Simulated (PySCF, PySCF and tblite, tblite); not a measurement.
# C9H9FO: conformers and averaged spectra, part 3 of 4

PySCF and tblite. Atoms count from 0. The steps go on from the part before.

### Step 10. Shieldings, conformer 6: PBE0/6-31G*

The job: settings as JSON, then the geometry in Å.

```
{"job": {"xc": "PBE0", "basis": "6-31G*", "kind": "nmr", "pop": false}, "charge": 0, "multiplicity": 1}
C      2.823356    -0.181739     0.000907
C      1.720501     0.489935     0.297405
C      0.354534    -0.018174     0.143323
C      0.029767    -1.349726     0.450864
O      1.008356    -2.186853     0.886682
C     -1.280188    -1.797105     0.333981
C     -2.279416    -0.945129    -0.095593
C     -1.974453     0.367037    -0.404927
C     -0.672434     0.831021    -0.285862
C     -0.371252     2.262536    -0.639489
F     -0.089733     3.010635     0.486809
H      3.797713     0.254463     0.143389
H      2.797407    -1.180954    -0.396439
H      1.795744     1.498813     0.680135
H      0.619930    -3.034196     1.137058
H     -1.512804    -2.823908     0.586509
H     -3.293123    -1.304810    -0.183557
H     -2.752391     1.036688    -0.739713
H      0.506871     2.341949    -1.289920
H     -1.233533     2.740195    -1.114597
```

The program printed:

```text
coarse grid: 17528 points
cycle   1  E = -522.7681130469  dE =  1.953e+00  |g| = 7.640e-01  |ddm| = 4.603e+00
cycle   2  E = -522.7087531571  dE =  5.936e-02  |g| = 9.855e-01  |ddm| = 1.558e+00
cycle   3  E = -522.8833458528  dE = -1.746e-01  |g| = 1.196e-01  |ddm| = 9.085e-01
cycle   4  E = -522.8863839919  dE = -3.038e-03  |g| = 4.028e-02  |ddm| = 1.730e-01
cycle   5  E = -522.8867172010  dE = -3.332e-04  |g| = 1.891e-02  |ddm| = 5.874e-02
cycle   6  E = -522.8868046014  dE = -8.740e-05  |g| = 4.072e-03  |ddm| = 2.157e-02
cycle   7  E = -522.8868084742  dE = -3.873e-06  |g| = 1.566e-03  |ddm| = 5.348e-03
final grid: 172032 points
cycle   8  E = -522.8045080465  dE = -4.654e-05  |g| = 1.039e-02  |ddm| = 4.062e-02
cycle   9  E = -522.8044899449  dE =  1.810e-05  |g| = 1.428e-02  |ddm| = 2.391e-02
cycle  10  E = -522.8045337481  dE = -4.380e-05  |g| = 1.820e-03  |ddm| = 1.411e-02
cycle  11  E = -522.8045345080  dE = -7.599e-07  |g| = 3.426e-04  |ddm| = 2.176e-03
cycle  12  E = -522.8045345306  dE = -2.260e-08  |g| = 1.790e-04  |ddm| = 5.620e-04
cycle  13  E = -522.8045345388  dE = -8.131e-09  |g| = 3.512e-05  |ddm| = 2.049e-04
cycle  14  E = -522.8045345390  dE = -2.190e-10  |g| = 1.924e-05  |ddm| = 4.844e-05
converged SCF energy = -522.8045345390

GIAO shielding tensors (ppm)
atom      isotropic    diamagn.    paramagn.     s11        s22        s33       span
  0 C       76.244     258.394    -182.150    -25.172     78.451    175.452    200.624
  1 C       72.332     257.465    -185.134    -32.478     81.607    167.866    200.344
  2 C       74.854     254.355    -179.501     16.306     37.372    170.885    154.579
  3 C       49.204     254.790    -205.586    -23.999     36.566    135.045    159.044
  4 O      219.965     391.340    -171.375    176.589    220.844    262.463     85.874
  5 C       85.612     262.319    -176.706      9.723     81.225    165.888    156.165
  6 C       75.032     257.677    -182.645    -17.454     59.799    182.752    200.206
  7 C       78.716     260.737    -182.021     -9.488     73.682    171.953    181.441
  8 C       66.430     254.818    -188.389    -15.073     36.143    178.220    193.293
  9 C      113.347     244.809    -131.462     86.568    100.861    152.613     66.045
 10 F      418.525     472.394     -53.869    382.660    398.506    474.409     91.749
 11 H       26.511      29.246      -2.736     23.452     26.385     29.694      6.242
 12 H       26.298      33.240      -6.942     22.170     25.716     31.008      8.838
 13 H       25.157      31.394      -6.237     21.101     24.195     30.175      9.074
 14 H       28.533      29.424      -0.890     20.797     27.271     37.533     16.737
 15 H       25.936      30.417      -4.481     22.246     26.329     29.233      6.987
 16 H       25.269      28.013      -2.744     21.639     26.374     27.794      6.155
 17 H       25.521      30.481      -4.960     21.829     25.738     28.996      7.168
 18 H       26.577      29.770      -3.193     24.986     26.092     28.654      3.668
 19 H       27.085      28.723      -1.637     22.677     27.774     30.805      8.129
```

Wall time 30 s (1 thread of Arm Neoverse V1, shared host); peak memory 0.88 GiB.

Key values: HOMO -6.14 eV, LUMO -0.62 eV; dipole 2.73 D.

### Step 11. Averages: properties at PBE0/6-31G*

The job: settings as JSON, then the geometry in Å.

```
{"job": {"study": "conf", "smiles": "C=Cc1c(O)cccc1CF", "search": {"seed": 4715, "n_embed": 150, "ff_keep": 22, "window": 3.0, "nmax": 10, "temps": [220, 260, 298.15, 340, 380], "t_ref": 298.15, "order": 0.001}, "level": {"nmr": {"xc": "PBE0", "basis": "6-31G*"}}, "kind": "conf"}, "charge": 0, "multiplicity": 1}
C     -0.217897    -2.681655     0.579791
C      0.345039    -1.503107     0.815311
C     -0.113242    -0.228829     0.242379
C     -1.463681     0.144652     0.303780
O     -2.405143    -0.629891     0.895875
C     -1.877898     1.360820    -0.230572
C     -0.964947     2.206853    -0.824418
C      0.373364     1.855270    -0.879918
C      0.801766     0.649278    -0.349200
C      2.255832     0.272479    -0.430814
F      2.842710     0.267797     0.819700
H      0.159450    -3.585021     1.028864
H     -1.042502    -2.803389    -0.105934
H      1.207848    -1.439046     1.465659
H     -1.983998    -1.414938     1.276340
H     -2.923254     1.616529    -0.164204
H     -1.294209     3.146604    -1.240077
H      1.088492     2.520766    -1.339364
H      2.388864    -0.737899    -0.834929
H      2.818260     0.993406    -1.031308
```

The program printed:

```text
conformer  sym    E(xTB)   E(DFT)   G(298.15 K)  weight  dipole/D
    1     C1      0.000    0.305    0.125   0.4298    2.126
    2     C1      0.034    0.000    0.000   0.5312    1.350
    3     C1      0.818    2.574    2.517   0.0076    2.322
    4     C1      1.010    2.266    2.424   0.0089    2.821
    5     C1      1.235    1.915    1.914   0.0210    1.520
    6     C1      1.597    3.545    3.467   0.0015    2.730

mean shielding (ppm) by class
class atoms           220 K      260 K   298.15 K      340 K      380 K
  0 C  0             82.698      82.62      82.52      82.39     82.252
  1 C  1             66.855      66.96     67.071     67.202     67.332
  2 C  2             79.788     79.848      79.86     79.837     79.789
  3 C  3             49.802     49.805     49.802     49.795     49.786
  4 O  4            231.477    231.408    231.292     231.12    230.923
  5 C  5             86.015     86.061     86.101     86.142     86.179
  6 C  6             72.915      72.91     72.912     72.923     72.938
  7 C  7             83.083      83.14     83.152      83.13     83.084
  8 C  8             66.409     66.368     66.338     66.311     66.289
  9 C  9            114.126    114.178    114.219    114.256    114.287
 10 F  10           428.535    428.565    428.424    428.134    427.767
 11 H  11            26.676     26.677     26.677     26.677     26.677
 12 H  12             26.78     26.777     26.775     26.772     26.769
 13 H  13            25.277     25.292     25.304     25.313     25.319
 14 H  14            26.943     26.959      26.98     27.007     27.037
 15 H  15            25.427     25.432     25.438     25.446     25.455
 16 H  16            25.036     25.034     25.032     25.031     25.031
 17 H  17            25.472     25.463     25.455     25.446     25.437
 18 H  18,19         26.804     26.801     26.798     26.796     26.794
```

The search (ETKDG, MMFF94s, GFN2-xTB) embedded 150 structures, kept 6 distinct ones after the force field and 6 after xTB; 6 were carried on (window 3.0 kcal/mol at the search's own energies). Energies: PBE0/6-31G* with D3(BJ).

Conformer by conformer (298 K):

```
no.  group  mirror pair  ΔE xTB  ΔE DFT    ΔG  weight (%)  μ (D)  C0–C1–C2–C3 (°)  C2–C3–O4–H14 (°)  C2–C8–C9–F10 (°)     A, B, C (GHz)
  1     C1          yes    0.00    0.30  0.12        43.0   2.13              -49                -2              -174  1.55, 0.97, 0.61
  2     C1          yes    0.03    0.00  0.00        53.1   1.35               50                 2               -69  1.40, 1.11, 0.66
  3     C1          yes    0.82    2.57  2.52         0.8   2.32             -139              -180               147  1.46, 1.03, 0.63
  4     C1          yes    1.01    2.27  2.42         0.9   2.82              137              -179                92  1.55, 1.04, 0.65
  5     C1          yes    1.24    1.92  1.91         2.1   1.52             -130                 2               -90  1.54, 1.05, 0.66
  6     C1          yes    1.60    3.54  3.47         0.2   2.73               39               174               -72  1.41, 1.10, 0.65
```

Energies in kcal/mol. ΔG holds xTB vibrations and rotation, symmetry numbers and mirror pairs.

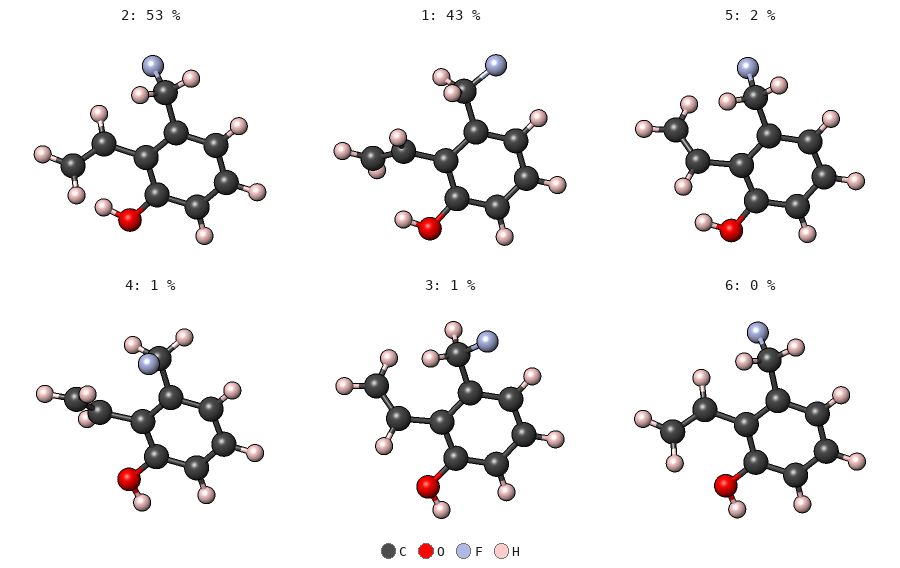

The conformers with their weights.

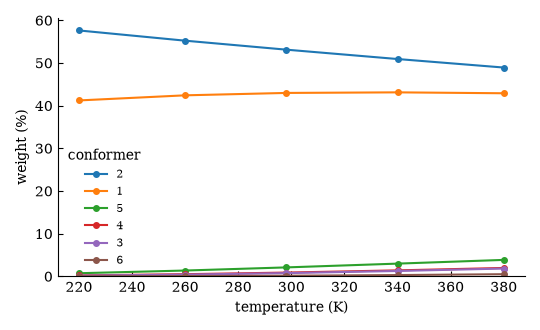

Weights against temperature.

Other ways of weighting, at the same temperature:

```
                                  scheme    2   1   5   4   3   6  mean μ (D)
                         DFT free energy   53  43   2   1   1   0        1.71
            DFT energy, symmetry counted   60  36   2   1   1   0        1.66
                        DFT energy alone   60  36   2   1   1   0        1.66
            xTB energy, symmetry counted   37  39   5   7  10   3        1.90
                         xTB free energy   32  46   4   5   9   3        1.92
                   lowest conformer only  100   0   0   0   0   0        1.35
                           equal weights   17  17  17  17  17  17        2.15
conformers found from three starts alone  100   0   0   0   0   0        1.35
```

Shifts against references run at the same level (¹³C TMS 196.4, ¹⁷O H2O 326.0, ¹⁹F CFCl3 192.5, ¹H TMS 32.41 ppm of shielding), by class of atoms, at 298 K:

```csv
atoms,environment,no. 2,no. 1,no. 5,average
C3,aromatic carbon bearing oxygen,146.9,146.2,147.6,146.6
C8,substituted aromatic carbon,128.9,131.4,129.1,130.1
C1,alkene CH,130.5,128.4,121.8,129.3
C6,aromatic CH,123.1,124.0,123.3,123.5
C2,substituted aromatic carbon,119.3,112.7,121.0,116.5
C0,terminal =CH2 carbon,113.8,113.3,124.3,113.9
C7,aromatic CH,116.0,109.4,118.4,113.2
C5,aromatic CH,111.3,109.1,110.7,110.3
C9,"sp3 CH2 bonded to F, on an aromatic ring",83.5,80.6,82.6,82.2
H16,hydrogen on an aromatic CH,7.32,7.45,7.45,7.38
H13,hydrogen on an alkene CH,7.48,6.66,6.79,7.11
H15,hydrogen on an aromatic CH,7.03,6.92,6.98,6.97
H17,hydrogen on an aromatic CH,6.81,7.11,7.20,6.96
H11,hydrogen on a terminal =CH2 carbon,5.78,5.67,5.95,5.73
H12,hydrogen on a terminal =CH2 carbon,5.63,5.62,6.16,5.64
"H18, H19","hydrogen on an sp3 CH2 bonded to F, on an aromatic ring",5.54,5.70,5.55,5.61
H14,hydrogen on a phenol-type oxygen,5.52,5.44,4.48,5.43
O4,phenol-type oxygen,95.4,92.9,102.5,94.7
F10,fluorine on an sp3 carbon,-228.0,-247.9,-204.6,-235.9
```

Effective distances for nuclear Overhauser effects, ⟨r⁻⁶⟩^(−1/6) over all pairs of two classes (Å): H11···H12 1.83; H12···H14 2.18; H11···H13 2.43; H16···H17 2.47; H15···H16 2.48; H13···H18 2.71; H17···H18 2.78; H12···H13 3.06.

### Step 12. Shieldings, conformer 1: PBE0/6-31G*

The job: settings as JSON, then the geometry in Å.

```
{"job": {"xc": "PBE0", "basis": "6-31G*", "scf": {"max_cycle": 75}, "kind": "nmr", "pop": false}, "charge": -2, "multiplicity": 1}
C     -0.476949    -2.718110    -0.158473
C     -0.414185    -1.608818     0.568005
C      0.132190    -0.327553     0.100381
C      1.380571    -0.264462    -0.534573
O      2.151737    -1.362046    -0.734791
C      1.889938     0.959971    -0.956767
C      1.168403     2.117777    -0.758450
C     -0.061947     2.072429    -0.123668
C     -0.575511     0.862285     0.309276
C     -1.916506     0.797210     0.989127
F     -2.543537     2.015664     1.009551
H     -0.879377    -3.633156     0.242465
H     -0.176978    -2.746562    -1.194345
H     -0.783851    -1.616481     1.586845
H      1.713758    -2.138593    -0.357164
H      2.854545     0.970463    -1.438193
H      1.565301     3.063111    -1.094601
H     -0.627831     2.976568     0.034673
H     -2.590919     0.104969     0.470438
H     -1.814002     0.486012     2.037228
```

The program printed:

```text
final grid: 172032 points
cycle   1  E = -522.2591074574  dE =  2.405e+00  |g| = 1.030e+00  |ddm| = 4.858e+00
cycle   2  E = -522.0772545201  dE =  1.819e-01  |g| = 1.304e+00  |ddm| = 7.004e+00
cycle   3  E = -522.5207188180  dE = -4.435e-01  |g| = 2.161e-01  |ddm| = 5.964e+00
cycle   4  E = -522.5328330703  dE = -1.211e-02  |g| = 9.152e-02  |ddm| = 5.638e-01
cycle   5  E = -522.5338706138  dE = -1.038e-03  |g| = 6.431e-02  |ddm| = 2.776e-01
cycle   6  E = -522.5348420465  dE = -9.714e-04  |g| = 3.287e-02  |ddm| = 1.958e-01
cycle   7  E = -522.5351772253  dE = -3.352e-04  |g| = 9.051e-03  |ddm| = 7.722e-02
cycle   8  E = -522.5352014065  dE = -2.418e-05  |g| = 3.112e-03  |ddm| = 3.256e-02
cycle   9  E = -522.5352047998  dE = -3.393e-06  |g| = 1.081e-03  |ddm| = 1.286e-02
cycle  10  E = -522.5352056890  dE = -8.891e-07  |g| = 4.336e-04  |ddm| = 1.314e-02
cycle  11  E = -522.5352057759  dE = -8.691e-08  |g| = 2.705e-04  |ddm| = 3.238e-03
cycle  12  E = -522.5352058026  dE = -2.669e-08  |g| = 9.971e-05  |ddm| = 1.526e-03
cycle  13  E = -522.5352058074  dE = -4.776e-09  |g| = 2.808e-05  |ddm| = 8.052e-04
cycle  14  E = -522.5352058079  dE = -5.653e-10  |g| = 2.349e-05  |ddm| = 3.050e-04
converged SCF energy = -522.5352058079

GIAO shielding tensors (ppm)
atom      isotropic    diamagn.    paramagn.     s11        s22        s33       span
  0 C      168.350     256.798     -88.448    126.862    166.618    211.570     84.708
  1 C      108.266     254.660    -146.394     56.981     94.477    173.341    116.360
  2 C       93.408     251.695    -158.287     56.604    102.416    121.203     64.598
  3 C       40.105     251.073    -210.968    -98.691     62.789    156.216    254.906
  4 O      248.566     401.191    -152.625     85.672    229.852    430.174    344.502
  5 C      106.100     254.453    -148.353     60.211    119.095    138.995     78.784
  6 C      120.777     252.859    -132.082     75.077    123.075    164.178     89.101
  7 C       76.769     255.707    -178.938     -9.195     94.162    145.338    154.533
  8 C       94.198     249.043    -154.845     -6.235    102.758    186.070    192.305
  9 C      121.602     250.970    -129.369     95.399    107.472    161.933     66.533
 10 F      428.989     471.233     -42.244    401.716    423.759    461.491     59.775
 11 H       33.153      33.374      -0.221     29.043     31.089     39.326     10.283
 12 H       30.913      35.534      -4.621     28.255     31.162     33.320      5.065
 13 H       32.122      34.693      -2.571     26.596     32.278     37.493     10.897
 14 H       29.373      31.499      -2.126     12.221     36.244     39.655     27.434
 15 H       33.071      31.617       1.454     29.338     32.414     37.461      8.123
 16 H       33.593      31.471       2.122     30.989     32.330     37.461      6.471
 17 H       30.930      31.882      -0.952     25.810     30.389     36.591     10.781
 18 H       30.892      31.373      -0.481     23.428     29.076     40.173     16.746
 19 H       25.661      30.614      -4.954     16.452     28.392     32.138     15.686
```

It took 37 s on 1 thread of Arm Neoverse V1, shared host.

Key values: HOMO 8.13 eV, LUMO 10.28 eV.

The input is unsound on purpose (wrong charge), so these values are not to be used.

### Step 13. Shieldings, conformer 2: PBE0/6-31G*

The job: settings as JSON, then the geometry in Å.

```
{"job": {"xc": "PBE0", "basis": "6-31G*", "scf": {"max_cycle": 75}, "kind": "nmr", "pop": false}, "charge": -2, "multiplicity": 1}
C     -0.217897    -2.681655     0.579791
C      0.345039    -1.503107     0.815311
C     -0.113242    -0.228829     0.242379
C     -1.463681     0.144652     0.303780
O     -2.405143    -0.629891     0.895875
C     -1.877898     1.360820    -0.230572
C     -0.964947     2.206853    -0.824418
C      0.373364     1.855270    -0.879918
C      0.801766     0.649278    -0.349200
C      2.255832     0.272479    -0.430814
F      2.842710     0.267797     0.819700
H      0.159450    -3.585021     1.028864
H     -1.042502    -2.803389    -0.105934
H      1.207848    -1.439046     1.465659
H     -1.983998    -1.414938     1.276340
H     -2.923254     1.616529    -0.164204
H     -1.294209     3.146604    -1.240077
H      1.088492     2.520766    -1.339364
H      2.388864    -0.737899    -0.834929
H      2.818260     0.993406    -1.031308
```

The program printed:

```text
final grid: 172032 points
cycle   1  E = -522.2698994500  dE =  2.379e+00  |g| = 1.035e+00  |ddm| = 4.849e+00
cycle   2  E = -522.1226157275  dE =  1.473e-01  |g| = 1.293e+00  |ddm| = 6.598e+00
cycle   3  E = -522.5372223445  dE = -4.146e-01  |g| = 1.806e-01  |ddm| = 5.435e+00
cycle   4  E = -522.5450535181  dE = -7.831e-03  |g| = 6.278e-02  |ddm| = 3.860e-01
cycle   5  E = -522.5456913765  dE = -6.379e-04  |g| = 3.445e-02  |ddm| = 1.607e-01
cycle   6  E = -522.5459504342  dE = -2.591e-04  |g| = 1.798e-02  |ddm| = 9.798e-02
cycle   7  E = -522.5460524743  dE = -1.020e-04  |g| = 5.494e-03  |ddm| = 4.586e-02
cycle   8  E = -522.5460611919  dE = -8.718e-06  |g| = 8.866e-04  |ddm| = 1.479e-02
cycle   9  E = -522.5460614925  dE = -3.006e-07  |g| = 6.903e-04  |ddm| = 5.951e-03
cycle  10  E = -522.5460616596  dE = -1.671e-07  |g| = 1.909e-04  |ddm| = 3.727e-03
cycle  11  E = -522.5460616755  dE = -1.592e-08  |g| = 1.297e-04  |ddm| = 1.393e-03
cycle  12  E = -522.5460616810  dE = -5.469e-09  |g| = 4.081e-05  |ddm| = 5.952e-04
cycle  13  E = -522.5460616814  dE = -4.297e-10  |g| = 2.412e-05  |ddm| = 9.698e-05
converged SCF energy = -522.5460616814

GIAO shielding tensors (ppm)
atom      isotropic    diamagn.    paramagn.     s11        s22        s33       span
  0 C      152.165     257.690    -105.526     97.186    160.505    198.803    101.617
  1 C      120.910     254.723    -133.813     23.081    131.467    208.183    185.102
  2 C       96.859     251.969    -155.111     56.759     88.320    145.498     88.739
  3 C       36.605     251.475    -214.870    -88.653     55.208    143.259    231.913
  4 O      249.718     401.144    -151.426    144.113    226.118    378.923    234.810
  5 C      115.259     254.322    -139.062     74.727    121.911    149.140     74.413
  6 C      114.593     252.716    -138.123     62.352    130.447    150.979     88.627
  7 C       67.846     257.228    -189.382    -16.029     77.026    142.540    158.568
  8 C       94.294     249.472    -155.177     22.770     83.897    176.216    153.446
  9 C      125.105     250.899    -125.794     93.292    101.540    180.484     87.192
 10 F      349.126     480.935    -131.809    284.271    334.300    428.807    144.536
 11 H       32.743      33.284      -0.541     28.382     29.672     40.175     11.793
 12 H       30.550      35.709      -5.159     27.713     29.052     34.886      7.173
 13 H       30.790      34.079      -3.289     25.877     28.783     37.711     11.834
 14 H       28.906      31.858      -2.952     14.979     33.440     38.299     23.319
 15 H       33.166      31.681       1.486     30.372     32.779     36.348      5.975
 16 H       33.089      31.236       1.853     30.655     32.168     36.443      5.787
 17 H       29.978      31.803      -1.826     25.557     29.944     34.433      8.877
 18 H       33.223      32.169       1.054     21.485     27.487     50.697     29.212
 19 H       27.925      31.381      -3.455     21.520     30.024     32.233     10.713
```

Wall time 35 s (1 thread of Arm Neoverse V1, shared host).

In short: HOMO 7.92 eV, LUMO 10.09 eV.

The input is unsound on purpose (wrong charge), so these values are not to be used.

(Part 3 of 4 ends here.)
